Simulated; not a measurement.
## Electronic structure of AsH$_{5}$Si in real space

The calculation's input:

```
crystal:
  periodic: [false, false, false]
  atoms:
    - {symbol: As, position_ang: [0.143977, 0.595261, 0.225204]}
    - {symbol: Si, position_ang: [0.299373, -1.783137, 0.604514]}
    - {symbol: H, position_ang: [1.404639, 1.382759, 0.476919]}
    - {symbol: H, position_ang: [-1.218392, -1.778754, 0.442580]}
    - {symbol: H, position_ang: [-0.832552, 1.547475, 0.886291]}
    - {symbol: H, position_ang: [0.242180, -1.421388, 2.086297]}
    - {symbol: H, position_ang: [-0.089466, 1.016974, -1.203235]}
basis:
  gaussian:
    orbitals: def2-TZVPD
hamiltonian:
  xc: pbe0
output:
  forces: true
  orbitals: {seedname: orbitals}
```

Launched as:

```sh
dft run input.yaml --threads 2 --pin off --max-ram 4350MiB --events-out events.jsonl --progress --plain --runs-dir runs
```

Geometry: PBE0-D4/def2-TZVP.

Theory: isolated molecule in a Gaussian basis; Kohn-Sham density functional theory, functional PBE0.

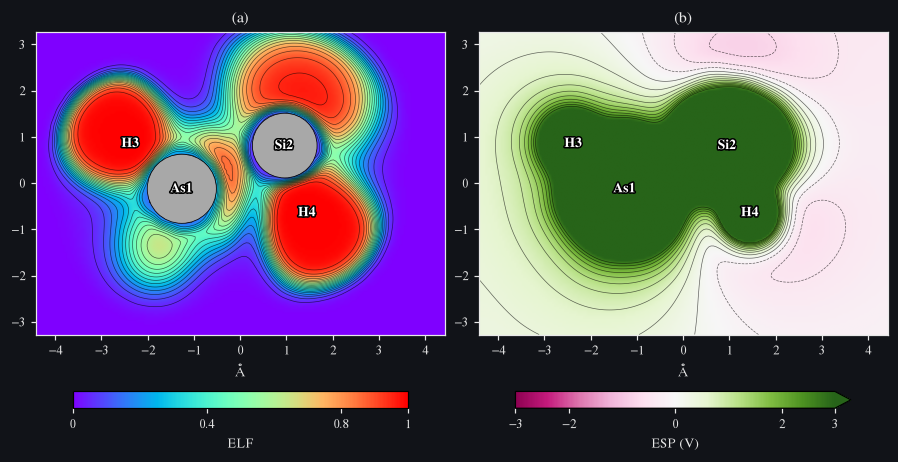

Figure 1. (a) ELF; (b) electrostatic potential on the plane of atoms As1, Si2 and H4. Grey discs cover the atomic cores in the ELF map.

Q: Describe what can be read from this map.

A:
- The plane passes through As, Si and H nuclei.
- Si–As (2.41 Å): the ELF peaks at about 0.85 between the atoms (a covalent bond).
- As–H (1.51 Å): the ELF climbs to about 1 towards the hydrogen, as it does in any bond to H.
- Si–H (1.53 Å): the ELF climbs to about 1 towards the hydrogen.
- The ELF also peaks beside Si2, away from the bonds: lone-pair regions.
- In this plane, outside the dense part of the molecule, the potential is most negative (−0.8 V) near H4 and H6, which lies off the plane.

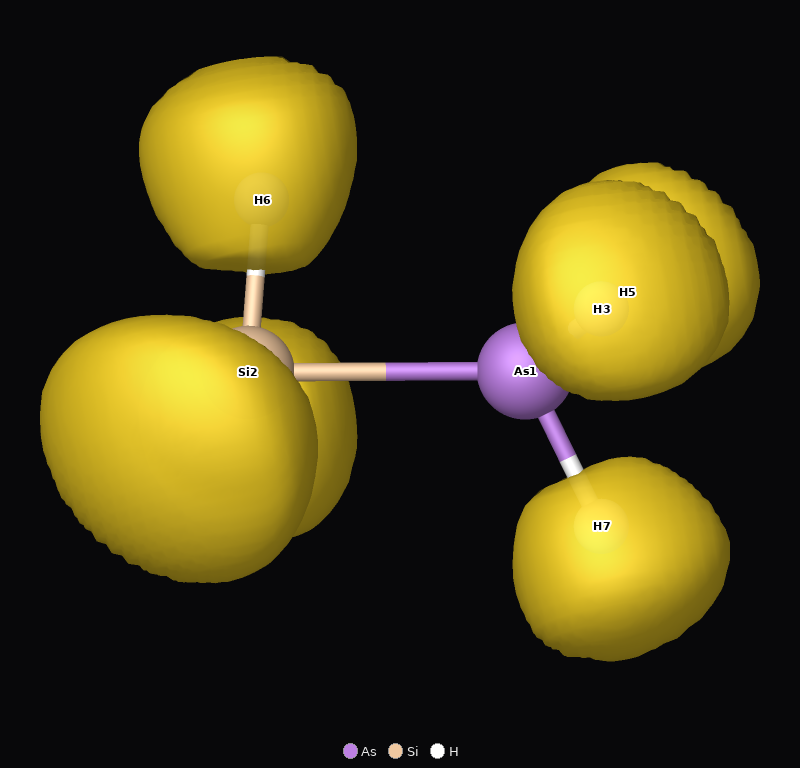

Figure 2. Isosurface of the ELF at 0.9 (yellow), seen at an oblique angle. Only the valence region is drawn (cores and ρ < 0.01 e/Å³ removed).

Q: What do the ELF domains correspond to?

A: The ELF exceeds this value in five regions around hydrogen nuclei and one lobe on Si, pointing away from the bonds (lone pairs).

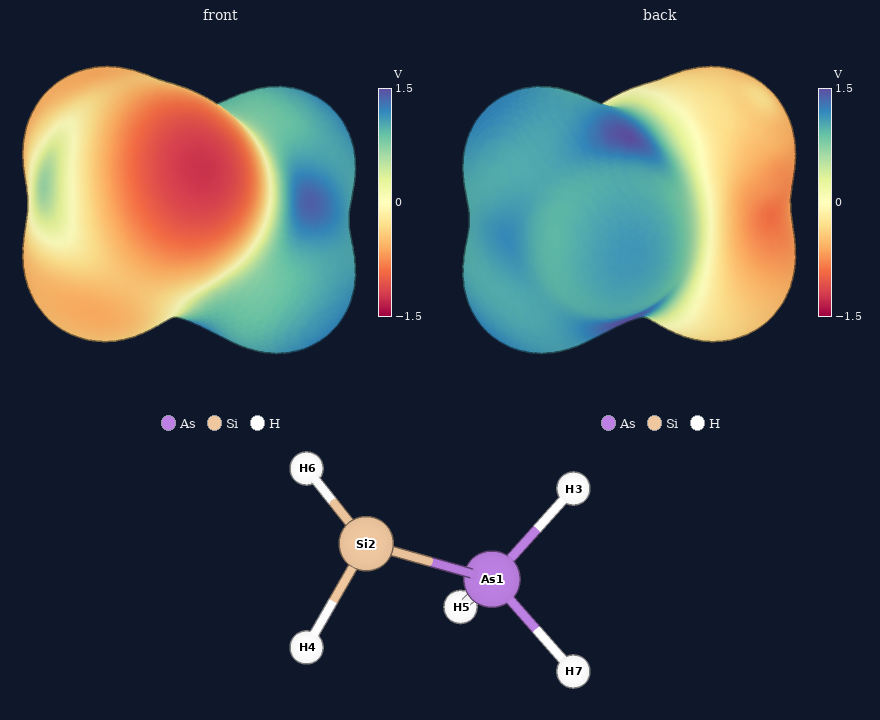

Figure 3. The electrostatic potential painted on the density surface at 0.002 e/bohr³, seen from the front and from behind; red is negative and blue positive. The bare structure is drawn below in the same view.

Q: Describe the electrostatic potential map.

A: The most negative region (about −1.2 V) lies over H6, the most positive (about +1.5 V) over As1.

Q: What dipole moment does the calculation give?

A: Its dipole moment is 3.49 D.

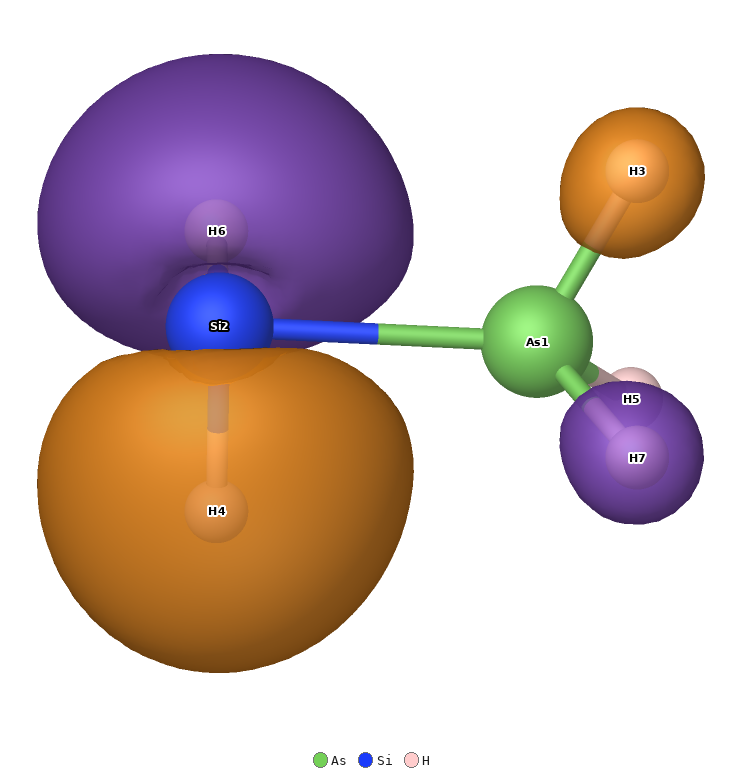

Figure 4. The HOMO−1 at ±0.08 Å⁻³ᐟ² (orange and purple are the two phases), seen at a tilt.

Q: What is the character of this orbital?

A: Its weight (Hirshfeld) is mainly on Si2 (about 40 %), H4 (about 25 %) and H6 (about 25 %). Its energy is −8.63 eV.

The run behind this (7 atoms in its input) took 2.7 s of wall time on 2 threads of Arm Neoverse V1. The host was shared with other jobs. The program was a development build.
